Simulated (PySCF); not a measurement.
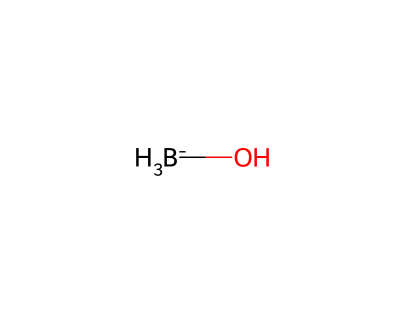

Charge −1, singlet. The geometry was computed by an optimisation with GFN2-xTB. No frequency run is at hand to confirm it as a minimum. Level of theory: CAM-B3LYP/def2-SVPD, gas phase (PySCF 2.14.0).

Predict the main results.

The species is BH4O(-) (`[BH3-]O`).
- HOMO energy (Kohn–Sham orbital): −2.24 eV
- mean static polarisability: 36.7 bohr³

The geometry is semi-empirical. Around B such bond lengths and angles can be off by a tenth of an ångström or more and by several degrees, and values that hang on the shape move with them.

Run time: the TDDFT CAM-B3LYP/def2-SVPD run behind this (6 atoms in its input) took 2.3 s on one thread (processor not recorded).
